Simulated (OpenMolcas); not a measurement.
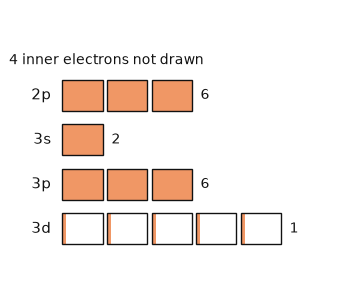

The outer shells of the leading configuration of the lowest level: a box for each of the 2l + 1 orbitals, shaded by the share of the shell that is filled, with the electron count at the right.

# Multiconfigurational calculation, with input and output: V⁴⁺ complex

System: V⁴⁺ with 4 ligands (Cl; tetrahedron, 2.09 Å), with no charges around it.
Method: state-averaged SS-CASPT2, IPEA shift 0.25, real shift 0.3 hartree, closed shells 3s 3p of the metal and the valence shells of the ligands correlated, active space 1 electron in the shell 3d, basis ANO-RCC-VTZP on the metal and ANO-RCC-VDZP on the ligands, DKH2 scalar Hamiltonian, spin-orbit coupling by RASSI with atomic mean-field integrals (OpenMolcas).

Input:
```
&GATEWAY
Coord
5

V 0.0 0.0 0.0
Cl 1.206662 1.206662 1.206662
Cl 1.206662 -1.206662 -1.206662
Cl -1.206662 1.206662 -1.206662
Cl -1.206662 -1.206662 1.206662
Basis=V.ANO-RCC-VTZP,Cl.ANO-RCC-VDZP
Group=NoSym
NoMove
AngMom=0.0 0.0 0.0
AMFI
RICD
&SEWARD
&RASSCF
FileOrb=start.orb
Symmetry=1
Spin=2
nActEl=1 0 0
Inactive=45
Ras2=5
CIRoot=5 5 1
SDav=5
CIMx=300
Iter=150 100
PrWF=0.3
OrbListing=Nothing
MaxOrb=0
LevShft=1.0
>>> COPY $Project.JobIph JOB001
&RASSI
NrOfJobIphs=1 5
1 2 3 4 5
IphNames
JOB001
EJob
SpinOrbit
DIPRint=1.0
SOCoupling=1000.0
Subsets=2
Property=9
'ANGMOM' 1 'ANGMOM' 2 'ANGMOM' 3 'MLTPL  1' 1 'MLTPL  1' 2 'MLTPL  1' 3
'AMFI' 1 'AMFI' 2 'AMFI' 3
SOProperty=3
'ANGMOM' 1 'ANGMOM' 2 'ANGMOM' 3
>>> COPY JOB001 $Project.JobIph
&CASPT2
Multistate=5 1 2 3 4 5
NoMult
Frozen=25
IPEA=0.25
Shift=0.3
MaxIter=60
WThr=0.0 0.3 0.05
PrWF=0.5
NoMix
```

The file start.orb holds starting orbitals from an earlier step. A driver script formed the levels outside the program, from RASSI's spin-orbit matrix and the CASPT2 energies (for multi-state variants, the effective Hamiltonian), averaged over the components of each term or state. The log and the time are those of the CASPT2 step.

Command:
```bash
OMP_NUM_THREADS=1 MOLCAS_MEM=2457 MOLCAS_PROJECT=a pymolcas a.inp > a.log  # once for each step of the input, in one work folder
```

Output (extracts):
```
--- CASPT2 ---
Orbital specifications:
      -----------------------

      Symmetry species                           1
                                                 a
      Frozen orbitals                           25
      Inactive orbitals                         20
      Active orbitals                            5
      Secondary orbitals                        81
      Deleted orbitals                           0
      Number of basis functions                131
Type of calculation                        SS-CASPT2
      Fock operator                              state-specific
      IPEA shift                                 0.25
      Real shift                                 0.30
      Imaginary shift                            0.00
      The input orbitals will be transformed to quasi-canonical
Reference energy:       -2792.0061492712
      E2 (Non-variational):      -1.0306179535
      Shift correction:          -0.1011936718
      E2 (Variational):          -1.1318116253
      Total energy:           -2793.1379608965
      Residual norm:              0.0000007637
      Reference weight:           0.74777
      Contributions to the CASPT2 correlation energy
      Active & Virtual Only:         -0.0000000006
      One Inactive Excited:          -0.0834546573
      Two Inactive Excited:          -0.9471632956
Reference energy:       -2792.0061492711
      E2 (Non-variational):      -1.0306296387
      Shift correction:          -0.1011955049
      E2 (Variational):          -1.1318251436
      Total energy:           -2793.1379744147
      Residual norm:              0.0000007626
      Reference weight:           0.74777
      Contributions to the CASPT2 correlation energy
      Active & Virtual Only:         -0.0000000006
      One Inactive Excited:          -0.0834672070
      Two Inactive Excited:          -0.9471624311
::    CASPT2 Root  1     Total energy:  -2793.13796090
::    CASPT2 Root  2     Total energy:  -2793.13797441
::    CASPT2 Root  3     Total energy:  -2793.09035448
::    CASPT2 Root  4     Total energy:  -2793.09041398
::    CASPT2 Root  5     Total energy:  -2793.09032644
```

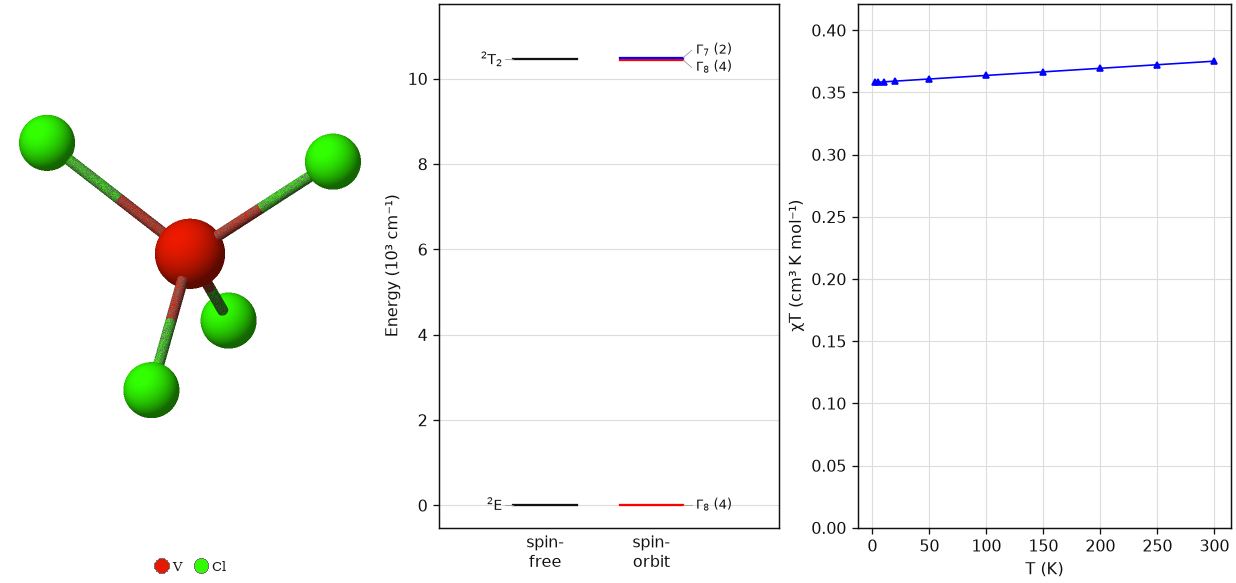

V⁴⁺ (3d) with 4 ligands, Cl⁻, at 2.09 Å (arrangement: tetrahedron, Td), and its levels and susceptibility. Labels give the representation in O, Td, D4 or D3 as the site allows (double group for half-integer spin) where it could be assigned and, in brackets, the degeneracy; spin-free states, where drawn, share the zero of the spin-orbit levels. Powder susceptibility by Van Vleck's formula. The ground level is Γ₈, 4-fold degenerate, 100 % from states of spin multiplicity 2. The next level lies at 10,400 cm⁻¹ (Γ₈). The lowest spin-free state is ²E; of the same spin there follows at 10,400 cm⁻¹ (²T₂) above it. A ligand-field fit to the spin-free states gives |10Dq| = 10,400 cm⁻¹. χT is 0.358 cm³ K mol⁻¹ at 2 K and 0.375 at 300 K, an effective moment of 1.73 μB.

Results in brief:

| quantity | value |
| --- | --- |
| outcome | converged |
| energy of the lowest spin-free term | −2793.13797 hartree |
| energy of the lowest spin-orbit level | −2793.13799 hartree |
| CASPT2 correlation energy | −1.1318 hartree |
| largest spread among components of a term | 19.2 cm⁻¹ |
| lowest reference weight | 0.747 |
| hardware | 1 thread of Arm Neoverse V1, 24 GiB of memory available, shared host |
| wall time | 35 s |
| peak memory | 0.3 GiB |

Remarks:

Limits: covalent bonds, ligand orbitals missing from the active space; distances are set from ionic radii, not optimised.
